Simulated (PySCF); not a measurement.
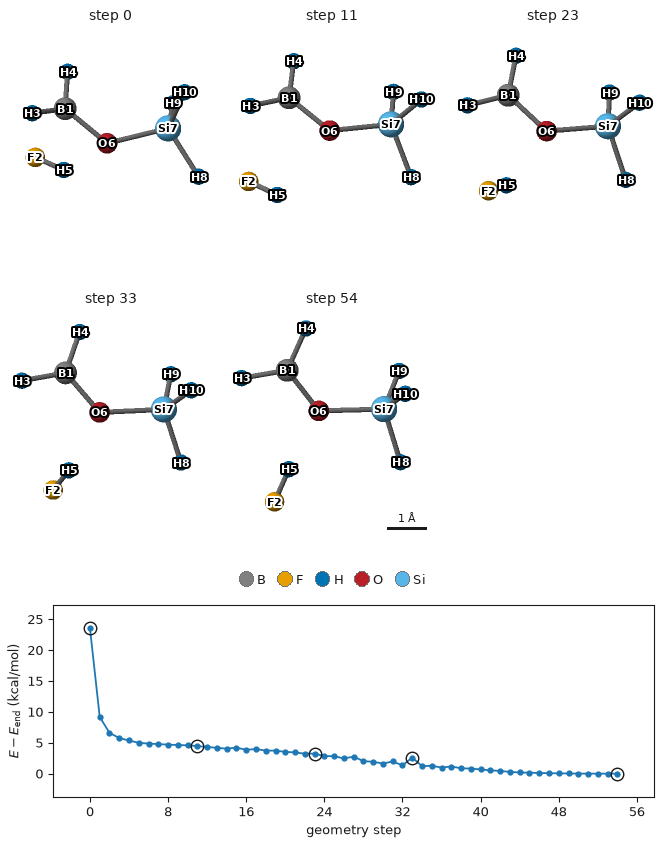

Frames of a relaxation of BSiH6OF (started from a transition state, displaced along its imaginary mode), marked on the history of the run. The picture is a ball-and-stick view, seen at a tilt.

Computed with RKS PBE0-D4/def2-TZVP, density fitting in PySCF. 

Describe the path.

Answer. After 54 geometry steps the energy has fallen by 23.6 kcal/mol. The largest move after the best rigid fit is that of F2, 1.69 Å. Largest moves by element: F 1.69 Å, H 1.19 Å, O 0.56 Å, B 0.55 Å, Si 0.20 Å. Near-neighbour distances that change, for instance: B1–F2 1.891 → 3.498 Å, F2–H5 0.833 → 0.936 Å, B1–H3 1.253 → 1.194 Å, B1–H4 1.149 → 1.201 Å. Bond angles that change, for instance: H8–Si7–H9 109.2° → 111.4°, O6–Si7–H8 108.1° → 105.9°. Among other motions, groups turn about B1–O6 by about 35°. The run took 8.7 min on 4 threads of Arm Neoverse V2, with other jobs on the host. From step 0 to 11: F2 moves most (0.71 Å), energy −19.1 kcal/mol. From step 11 to 23: F2 moves most (0.51 Å), energy −1.22 kcal/mol. From step 23 to 33: F2 moves most (0.46 Å), energy −0.63 kcal/mol. From step 33 to 54: F2 moves most (0.57 Å), energy −2.61 kcal/mol.

```json
{"step": "0", "E − E(0), kcal/mol": "0.00"}
{"step": "1", "E − E(0), kcal/mol": "-14.39"}
{"step": "2", "E − E(0), kcal/mol": "-16.97"}
{"step": "3", "E − E(0), kcal/mol": "-17.81"}
{"step": "4", "E − E(0), kcal/mol": "-18.20"}
{"step": "5", "E − E(0), kcal/mol": "-18.60"}
{"step": "6", "E − E(0), kcal/mol": "-18.71"}
{"step": "7", "E − E(0), kcal/mol": "-18.80"}
{"step": "8", "E − E(0), kcal/mol": "-18.88"}
{"step": "9", "E − E(0), kcal/mol": "-18.94"}
{"step": "10", "E − E(0), kcal/mol": "-19.00"}
{"step": "12", "E − E(0), kcal/mol": "-19.26"}
{"step": "15", "E − E(0), kcal/mol": "-19.37"}
{"step": "17", "E − E(0), kcal/mol": "-19.59"}
{"step": "19", "E − E(0), kcal/mol": "-19.85"}
{"step": "22", "E − E(0), kcal/mol": "-20.35"}
{"step": "24", "E − E(0), kcal/mol": "-20.73"}
{"step": "26", "E − E(0), kcal/mol": "-21.12"}
{"step": "29", "E − E(0), kcal/mol": "-21.67"}
{"step": "31", "E − E(0), kcal/mol": "-21.60"}
{"step": "33", "E − E(0), kcal/mol": "-20.97"}
{"step": "35", "E − E(0), kcal/mol": "-22.31"}
{"step": "38", "E − E(0), kcal/mol": "-22.70"}
{"step": "40", "E − E(0), kcal/mol": "-22.90"}
{"step": "42", "E − E(0), kcal/mol": "-23.14"}
{"step": "45", "E − E(0), kcal/mol": "-23.42"}
{"step": "47", "E − E(0), kcal/mol": "-23.50"}
{"step": "49", "E − E(0), kcal/mol": "-23.55"}
{"step": "52", "E − E(0), kcal/mol": "-23.58"}
{"step": "54", "E − E(0), kcal/mol": "-23.58"}
```
